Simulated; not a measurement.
**VSe2 monolayer (2H): phonons and vibrational spectra**

How does VSe2 monolayer (2H) vibrate, and is this structure a minimum?

Method: DFT PBE, scalar-relativistic, plane waves, PAW.

## (1) Set-up

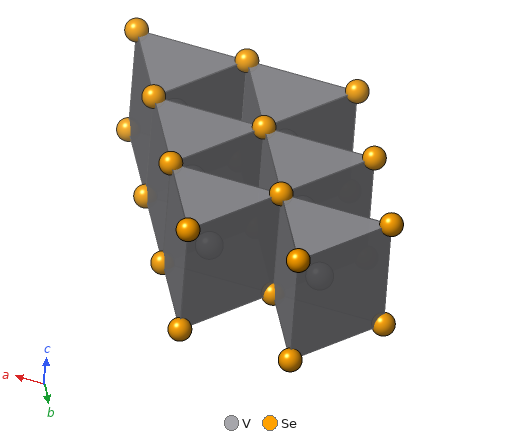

The cell as given, from a free direction (vanadium grey, selenium orange). 2×3×1 cells are drawn. Some periodic images of atoms are drawn too.

The cell holds 3 atoms: 1 V and 2 Se. Cell: a = 3.300 Å, b = 3.300 Å, c = 20.000 Å, α = 90.0°, β = 90.0°, γ = 120.0°. Vacuum lies along c.

## (2) Rough relaxation

The start is far from rest, so a relaxation with loose tolerances brings it close first.

The program solves this slab on a cell height of its own, 30.5 Å, in place of the one typed.

The input, input.yaml:

```yaml
crystal:
  lattice:
    - [3.3, 0.0, 0.0]
    - [-1.65, 2.85788, 0.0]
    - [0.0, 0.0, 20.0]
  atoms:
    - { symbol: V, position: [0.333333, 0.666667, 0.5], spin: 1.02 }
    - { symbol: Se, position: [0.666667, 0.333333, 0.58325] }
    - { symbol: Se, position: [0.666667, 0.333333, 0.41675] }
  periodic: [true, true, false]
kpoints:
  mp_grid: { grid: [9, 9, 1] }
hamiltonian:
  xc: pbe
scf:
  occupations: { method: gaussian, width: 0.1 }
output:
  forces: true
  stress: true
  eigenvalues: true
  populations: true
magnetization:
  spin_polarized: true
relax:
  adjacent_minimum: "off"
  f_tol: 0.05
  max_steps: 80
  cell: { stress_2d_tol: 0.02 }
```

Started as:

```sh
$ dft run input.yaml --threads 8 --pin off --max-ram 14336MiB --backend cpu --events-out ev --progress --plain --runs-dir out
```

Numbers of over 12 decimals in the logs are rounded to 6 here.

What it wrote:

```text
[...]
- [0.0, 0.0, 30.46]
  atoms:
    - { symbol: V, position: [0.333333, 0.666667, 0.328299] }
    - { symbol: Se, position: [0.666667, 0.333333, 0.380772] }
    - { symbol: Se, position: [0.666667, 0.333333, 0.275827] }
--- Löwdin populations: 3 sites ---
  site symbol       q [e]    m [muB]
     0      V     12.3535     1.1720
     1     Se     16.2257    -0.1017
     2     Se     16.2257    -0.1017
  spilling = 0.004335 (of n_electrons = 45.000000)
[key lines of the parts left out:]
SCF converged after 11 iterations
Magnetization: 0.9954 μB (22.9977 up, 22.0023 down)
Free energy (F): -13852.704627 eV
Fermi energy:    -5.440120 eV
P = ½ c Tr σ = 0.0173 N/m
```

Wall time 21 s (8 threads of Arm Neoverse V1, shared host); peak memory 0.9 GiB; 2.5 min of CPU time.

Step by step:

| step | energy less that of the first step (eV) | largest force component (eV/Å) | volume (Å³) |
| --- | --- | --- | --- |
| 1 | 0.0000 | 0.7346 | 287.27 |
| 2 | 0.0137 | 0.9079 | 301.95 |
| 3 | -0.0503 | 0.0888 | 291.86 |
| 4 | -0.0518 | 0.0073 | 293.32 |
| 5 | -0.0519 | 0.0005 | 294.18 |
| 6* | -0.0521 | 0.0007 | 294.18 |

Relaxation steps marked * repeat the geometry before them on a plane-wave basis chosen anew for their cell, so energy and pressure can jump there. Relaxation step 2 was tried and not accepted.

Forces are held to the 12 operations that the run works with; a distortion that breaks them can't arise in this run.

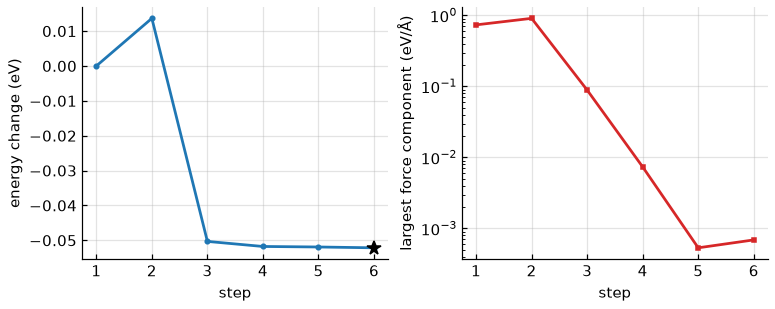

Energy and largest force along the relaxation. Stars mark steps on a basis chosen anew.

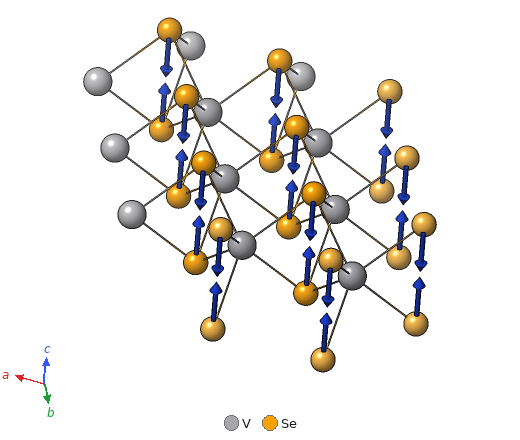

Displacements in the relaxation, exaggerated, measured against the changing cell; the longest in the cell stands for 0.07 Å. 2×3×1 cells are drawn. Some periodic images of atoms are drawn too.

| cell as run | before | after | change |
| --- | --- | --- | --- |
| a (Å) | 3.300 | 3.339 | +1.2 % |
| b (Å) | 3.300 | 3.339 | +1.2 % |

The atoms that moved most (Å, along periodic axes as changes of fractional coordinates times the final cell, across vacuum about the mean position):

| atom | dx | dy | dz | length |
| --- | --- | --- | --- | --- |
| Se3 | 0.000 | 0.000 | 0.067 | 0.067 |
| Se2 | 0.000 | 0.000 | -0.067 | 0.067 |

The relaxed structure:

```xyz
3
Lattice="3.3394 0.0000 0.0000 -1.6697 2.8920 0.0000 0.0000 0.0000 30.4600" Properties=species:S:1:pos:R:3
V     0.0000    1.9280   10.0000
Se    1.6697    0.9640   11.5983
Se    1.6697    0.9640    8.4017
```

Numbers from this step:

```
magnetization          : 0.9954 μB
absolute magnetization : 1.310 μB
site moments           : 0.9225, -0.05539, -0.05539 μB
gap on the k-mesh      : 0.2379 eV
gap by spin            : 0.6790, 0.6177 eV
direct gap on mesh     : 0.6790 eV
area per atom          : 3.219 Å²
```

The relaxation ends with a largest force component of 6.9e-4 eV/Å.

## (3) Bringing the structure to rest

Harmonic phonons are second derivatives at a point where the forces vanish, and they are wanted at zero stress, so atoms and cell are relaxed first.

The input, input.yaml:

```yaml
crystal:
  lattice:
    - [3.3394343505, 0.0, 0.0]
    - [-1.6697171752, 2.8920349818, 0.0]
    - [0.0, 0.0, 30.46]
  atoms:
    - { symbol: V, position: [0.3333333333, 0.6666666667, 0.3282994091], spin: 1.01 }
    - { symbol: Se, position: [0.6666666667, 0.3333333333, 0.380772148] }
    - { symbol: Se, position: [0.6666666667, 0.3333333333, 0.2758266701] }
  periodic: [true, true, false]
kpoints:
  mp_grid: { grid: [12, 12, 1] }
hamiltonian:
  xc: pbe
scf:
  occupations: { method: gaussian, width: 0.01 }
output:
  forces: true
  stress: true
  eigenvalues: true
  populations: true
  write_density: true
  write_potential: true
  elf: true
  volumetric_format: npy
magnetization:
  spin_polarized: true
relax:
  adjacent_minimum: "off"
  f_tol: 0.005
  max_steps: 80
  cell: { stress_2d_tol: 0.02 }
```

What it wrote:

```text
[...]
Crystal: 3 atoms, lattice volume = 294.175 Å³
Basis set: ecut = 420 eV, 5801 PW (Γ), exchange–correlation on 48×48×432 points (8 copies of the dense FFT grid, shifted against one another)
Bands: 28, of which v1, the nominal top of the filled ones, is band 23 counted from 1 (22 counted from 0)
Symmetry: 12 space group operations
[...]
k-points: 19 of 144 (time reversal used)
[...]
Starting moments: Σ|m| = 1.01 μB on 1 of 3 sites
[...]
SCF iter   1: F=—  HF=-13853.250185 eV  |F-HF|=—  |Δ(HF+E_count)|=         —  Δρ=1.25e-2 (↑1.25e-2 ↓1.05e-2)  dr2=1.68e0  dr2_m=2.81e-2  M=0.858 μB ∫|m|=1.034 μB  β_m=0.30  ethr=3.10e-3  ⟨swp⟩=15.1  Hψ=7058  notcnv=0
[...]
SCF iter  11: F=-13852.705244 eV  HF=-13852.705244 eV  |F-HF|=1.40e-9  |Δ(HF+E_count)|=   1.04e-8  Δρ=4.09e-7 (↑4.09e-7 ↓3.67e-7)  dr2=2.71e-9  dr2_m=1.29e-11  M=1.000 μB ∫|m|=1.320 μB  ethr=9.58e-11  ⟨swp⟩=20.9  Hψ=9267  notcnv=0
SCF 1 converged in 11 iterations: F = -13852.705244 eV  dr2 = 2.71e-9
  Residual-converged pass: ⟨swp⟩=1.0  Hψ=1218  notcnv=0  max |occ|·‖R‖ = 7.1e-9 eV (tolerance 1.0e-8 eV)  dr2=2.71e-9  dr2_m=1.29e-11  dr2_onsite=5.05e-10  max |Δocc| = 4.0e-71
[...]
relax step   1: F+E_penalty+E_count = -13852.70524368 eV  Δ(F+E_penalty+E_count) = +0.000e0 eV  max|allowed force component| = 2.314e-3 eV/Å  Δτ_max = 0.0000 Å  P = +0.009 N/m  Ω = 294.175 Å³  fix = [c, alpha, beta]  reactions: c +0.000 N/m  (11 SCF iters, dr2 threshold 1.00e-7 eV, accepted)
[...]
SCF iter   1: F=—  HF=-13852.705241 eV  |F-HF|=—  |Δ(HF+E_count)|=         —  Δρ=9.62e-7 (↑8.32e-7 ↓9.62e-7)  dr2=6.37e-9  dr2_m=2.83e-10  M=1.000 μB ∫|m|=1.320 μB  β_m=0.65  ethr=3.24e-7  ⟨swp⟩=6.1  Hψ=10642  notcnv=0
eigensolver tolerance schedule: the retry pair's looser diagonalisation over-reported the residual by 22905.48 of it (diagonalisation noise at an unbounded share of the residual, at the tolerance the schedule requests for it); recorded, not acted on — ethr = c·dr2/N_el stays at c = 1.0e-1
[...]
SCF iter   2: F=—  HF=-13852.705244 eV  |F-HF|=—  |Δ(HF+E_count)|=   2.71e-6  Δρ=9.95e-7 (↑9.95e-7 ↓7.82e-7)  dr2=6.61e-9  dr2_m=8.87e-11  M=1.000 μB ∫|m|=1.320 μB  β_m=0.32  ethr=1.42e-11  ⟨swp⟩=6.0  Hψ=3617  notcnv=0
[...]
SCF iter   8: F=-13852.705244 eV  HF=-13852.705244 eV  |F-HF|=8.73e-11  |Δ(HF+E_count)|=  3.64e-11  Δρ=9.51e-9 (↑9.51e-9 ↓8.81e-9)  dr2=1.98e-12  dr2_m=6.57e-16  M=1.000 μB ∫|m|=1.320 μB  ethr=1.00e-12  ⟨swp⟩=7.3  Hψ=5379  notcnv=0
SCF 2 converged in 8 iterations: F = -13852.705244 eV  dr2 = 1.98e-12
relax step   2: F+E_penalty+E_count = -13852.70524368 eV  Δ(F+E_penalty+E_count) = -2.379e-9 eV  max|allowed force component| = 2.330e-3 eV/Å  Δτ_max = 0.0000 Å  P = +0.009 N/m  Ω = 294.175 Å³  fix = [c, alpha, beta]  reactions: c +0.000 N/m  stress off target by 8.58e-3 N/m on what of the cell is left free  SCF on the basis re-selected at this cell (its energy is not comparable with the rows above)  (8 SCF iters)
[...]
WARN: The output density's exchange-correlation potential varies sharply where the density is thin. Do not read a vacuum level from v_tot or v_xc, or from such a field of the output density. On a cell that repeats whose density bears no net charge and no dipole along the vacuum's axis use v_es (v_loc + v_h of the components); under efield.dipole_correction with no amplitude use v_es + v_field, which holds any externa [...]
SCF converged after 8 iterations
Magnetization: 1.0000 μB (23.0000 up, 22.0000 down)
Absolute magnetization: 1.3130 μB (∫|ρ↑−ρ↓|, with the PAW one-centre terms)
[...]
Per-site moments (μB) at R_I (Å): [(0.925823, 1.033055), (-0.055139, 1.033055), (-0.055139, 1.033055)]
Free energy (F): -13852.705244 eV
[...]
Internal energy: -13852.705244 eV  (E = F + TS)
E sigma→0 (E₀):  -13852.705244 eV
Fermi energy:    -5.427112 eV
[...]
--- Forces (eV/Å), atoms counted from 1 ---
  atom   1  V      0.00000000     0.00000000     0.00000000
  atom   2  Se    -0.00000000    -0.00000000     0.00233026
  atom   3  Se    -0.00000000    -0.00000000    -0.00233026
  max |Σ_I F_I| component: 1.39e-17 eV/Å
--- 2D stress c σ (N/m, compression-positive) ---
        0.008583      -0.000000       0.000000
       -0.000000       0.008583       0.000000
        0.000000       0.000000       0.000000
  P = ½ c Tr σ = 0.0086 N/m
--- Band table (eV; the first three rows and the last of 38) ---
  k-point 0 ↑: bands = [... 19 lower, -6.9170, -6.2509, -6.2509, -5.5793, -2.8432, -2.8432, -2.7820, -2.7820, ... 1 higher]
  k-point 1 ↑: bands = [... 19 lower, -7.0686, -6.3685, -6.2152, -5.6143, -3.1852, -3.1709, -2.9375, -2.7754, ... 1 higher]
  k-point 2 ↑: bands = [... 19 lower, -6.9944, -6.6584, -6.3080, -5.7571, -3.7985, -3.5764, -3.3189, -2.6241, ... 1 higher]
  k-point 18 ↓: bands = [... 19 lower, -8.4879, -8.3805, -6.7042, -4.6137, -3.5988, -3.0106, -2.8066, -1.9154, ... 1 higher]
--- Relaxed structure (1 steps of the walk, 1 accepted, 1 SCFs on fresh bases) ---
[...]
cell:  # Å, volume = 294.1754 Å³
    - [3.339434, -2.8867445709554878e-11, 0.0]
    - [-1.669717, 2.892035, 0.0]
    - [0.0, 0.0, 30.46]
  atoms:
    - { symbol: V, position: [0.333333, 0.666667, 0.328299] }
    - { symbol: Se, position: [0.666667, 0.333333, 0.380772] }
    - { symbol: Se, position: [0.666667, 0.333333, 0.275827] }
--- Löwdin populations: 3 sites ---
  site symbol       q [e]    m [muB]
     0      V     12.3536     1.1760
     1     Se     16.2257    -0.1014
     2     Se     16.2257    -0.1014
  spilling = 0.004335 (of n_electrons = 45.000000)
```

It took 12 s on 8 threads; peak memory 0.94 GiB; 89 s of CPU time.

Little changed from the start: no atom moved by 0.005 Å and no cell edge by 0.1 %.

This step gave:

| Item | Value |
| --- | --- |
| magnetization | 1.0000 μB |
| absolute magnetization | 1.313 μB |
| site moments | 0.9258, -0.05514, -0.05514 μB |
| gap on the k-mesh | 0.2327 eV |
| gap by spin | 0.6792, 0.6104 eV |
| direct gap on mesh | 0.6792 eV |

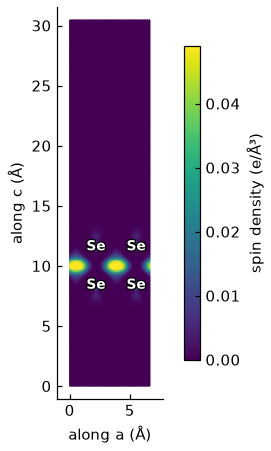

Spin density in the ac plane at fractional y = 0.333, with atoms of Se within 0.2 Å of it.

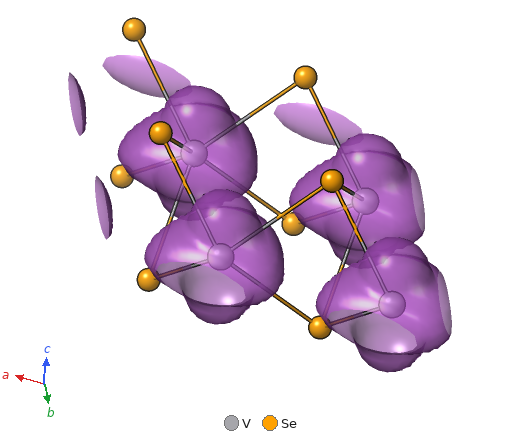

Surface of spin density = 0.037 e/Å³, which holds about 70 % of the integral of its size. 2×2×1 cells are drawn.

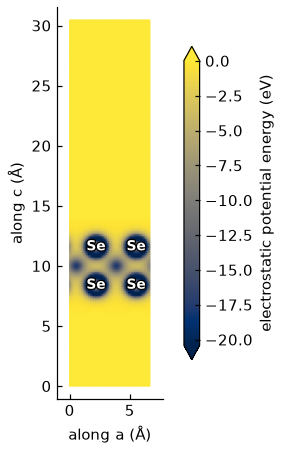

Electrostatic potential energy in the ac plane at fractional y = 0.333, with atoms of Se within 0.2 Å of it. With pseudopotentials it is smooth inside the atoms' cores, unlike the true potential.

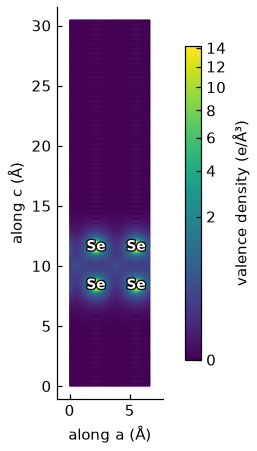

Valence density in the ac plane at fractional y = 0.333, with atoms of Se within 0.2 Å of it. It is the smooth field of the valence electrons, not physical close to the nuclei. The colour scale is stretched toward low values.

## (4) Tight relaxation

Phonons need a cell at rest on their own settings, so the relaxation is repeated with tight tolerances on forces and stress, using the mesh and the filling of the phonon run that follows.

input.yaml, the sections that differ from step 3:

```yaml
crystal:
  lattice:
    - [3.3394343505, 0.0, 0.0]
    - [-1.6697171752, 2.8920349818, 0.0]
    - [0.0, 0.0, 30.46]
  atoms:
    - { symbol: V, position: [0.3333333333, 0.6666666667, 0.3282994091], spin: 1.02 }
    - { symbol: Se, position: [0.6666666667, 0.3333333333, 0.380772148] }
    - { symbol: Se, position: [0.6666666667, 0.3333333333, 0.2758266701] }
  periodic: [true, true, false]
relax:
  adjacent_minimum: "off"
  f_tol: 0.001
  max_steps: 60
  cell: { stress_2d_tol: 0.002 }
# kpoints, hamiltonian, scf, output, magnetization: as in step 3
```

What it wrote:

```text
[...]
Crystal: 3 atoms, lattice volume = 294.175 Å³
Basis set: ecut = 420 eV, 5801 PW (Γ), exchange–correlation on 48×48×432 points (8 copies of the dense FFT grid, shifted against one another)
Bands: 28, of which v1, the nominal top of the filled ones, is band 23 counted from 1 (22 counted from 0)
Symmetry: 12 space group operations
[...]
- [0, 0, 30.46]
  atoms:
    - { symbol: V, position: [0.333333, 0.666667, 0.328299] }
    - { symbol: Se, position: [0.666667, 0.333333, 0.380776] }
    - { symbol: Se, position: [0.666667, 0.333333, 0.275822] }
--- Löwdin populations: 3 sites ---
  site symbol       q [e]    m [muB]
     0      V     12.3535     1.1762
     1     Se     16.2257    -0.1015
     2     Se     16.2257    -0.1015
  spilling = 0.004335 (of n_electrons = 45.000000)
[key lines of the parts left out:]
SCF converged after 13 iterations
Magnetization: 1.0000 μB (23.0000 up, 22.0000 down)
Free energy (F): -13852.705244 eV
Fermi energy:    -5.427060 eV
P = ½ c Tr σ = 0.0003 N/m
```

Run time: 22 s. Hardware: 8 threads; peak memory 0.95 GiB; 2.7 min of CPU time.

Little changed from the start: no atom moved by 0.005 Å and no cell edge by 0.1 %.

Numbers from this step:

```yaml
site_moments: 0.9260, -0.05520, -0.05520 μB
gap_on_the_k_mesh: 0.2331 eV
gap_by_spin: 0.6790, 0.6105 eV
direct_gap_on_mesh: 0.6790 eV
area_per_atom: 3.22 Å²
```

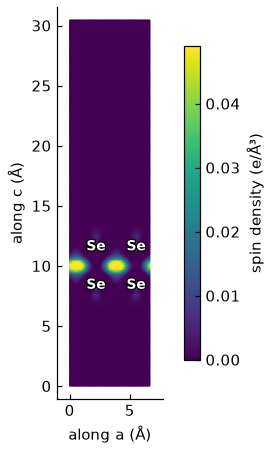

Spin density in the ac plane at fractional y = 0.333, with atoms of Se within 0.2 Å of it.

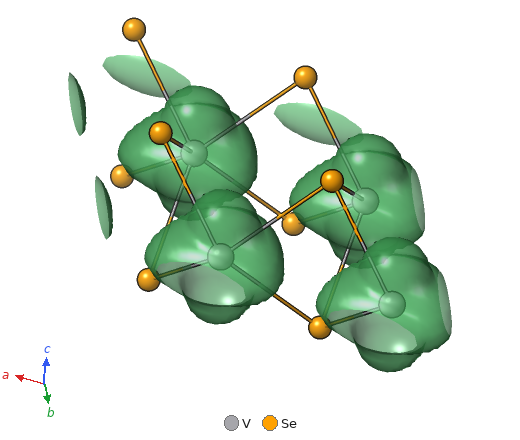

Surface of spin density = 0.037 e/Å³, which holds about 70 % of the integral of its size. 2×2×1 cells are drawn.

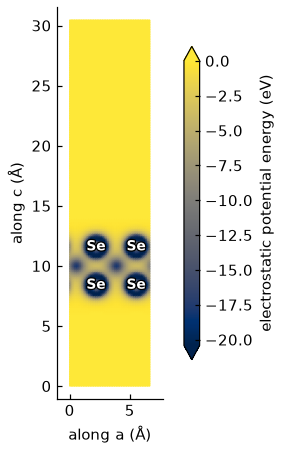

Electrostatic potential energy in the ac plane at fractional y = 0.333, with atoms of Se within 0.2 Å of it. With pseudopotentials it is smooth inside the atoms' cores, unlike the true potential.

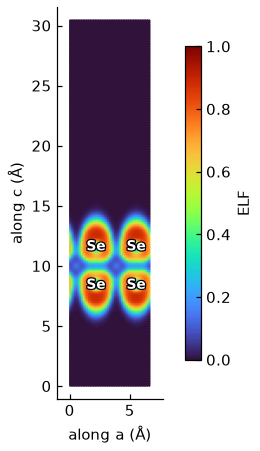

ELF in the ac plane at fractional y = 0.333, with atoms of Se within 0.2 Å of it. It is the smooth field of the valence electrons, not physical close to the nuclei.

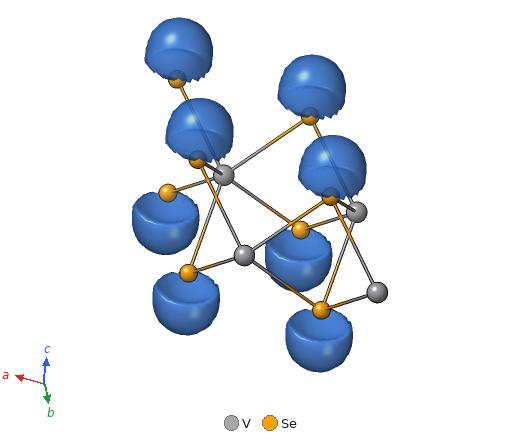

Surface of ELF = 0.81. 2×2×1 cells are drawn.

The largest force component left is 0.022 meV/Å, within the tolerances set.

(Continued in part 2 of 2.)

[Logs are printed without paths, hosts, clocks, repeated set-up lines and the standing remarks that a program may print on its own settings, such as how far it seeks lower states.]

[Hosts, paths, dates, database ids (printed as entryN), source tags and the programs' standing remarks are cut or masked in the printed files.]
